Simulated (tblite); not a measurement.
## Relaxed scan of C5H7FSi

System: C5H7FSi.
Method: GFN2-xTB relaxed scan under a harmonic restraint, gas phase (tblite 0.8.0).

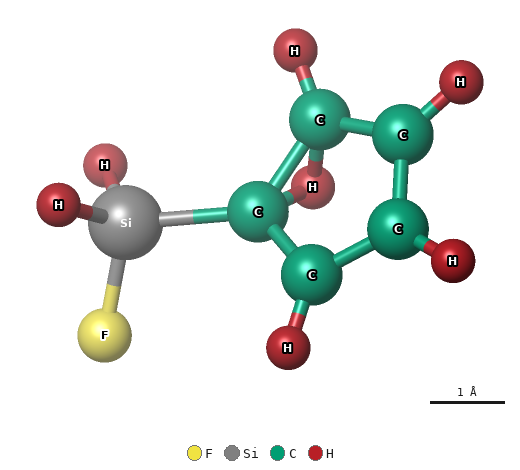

Fig. 1: The structure as given in the input (ball-and-stick view, seen at a tilt). Bond lengths as drawn: C–C 1.38 to 1.51 Å, C–H 1.07 to 1.28 Å, C–Si 1.86 Å, F–Si 1.61 Å and H–Si 1.45 to 1.46 Å.

**Input**
```
{"job": {"xc": "GFN2-xTB", "basis": "xTB", "coordinate": [["d", [9, 2], 1], ["d", [9, 6], -1]], "kind": "drive"}, "charge": 0, "multiplicity": 1}
F      2.860143    -1.367959    -0.017812
Si     2.193176     0.097980     0.059524
C      0.338439    -0.096547     0.065104
C     -0.443336    -0.903606    -0.787998
C     -1.767729    -0.519988    -0.710391
C     -1.896203     0.554572     0.164936
C     -0.644127     0.855986     0.695051
H      2.665862     0.642191     1.327598
H      2.676601     0.784216    -1.127845
H     -0.131769    -0.174936     1.252200
H     -0.051634    -1.701223    -1.391449
H     -2.580187    -0.975135    -1.247983
H     -2.812170     1.063912     0.403669
H     -0.377682     1.733031     1.258774
```

The first line tells a small driver script what to run in tblite; the rest is the geometry in Å.

Machine: 1 CPU thread, shared host.

Launch command:
```bash
OMP_NUM_THREADS=1 python <driver script> task.json out
```

**Output**
```
point  coordinate     E/eV
  0     -0.170     -563.81127
  1     -0.340     -563.99537
  2     -0.490     -564.22861
  3     -0.624     -564.45466
  4     -0.749     -564.64833
  5     -0.867     -564.79647
  6     -0.979     -564.89068
  7     -1.084     -564.92350
```

**Results in brief**

| quantity | value |
| --- | --- |
| outcome | converged |
| wall time | 1.3 s |
| peak memory | 0.19 GiB |

Hardware used: one thread of Arm Neoverse V1. The machine was shared with other jobs.
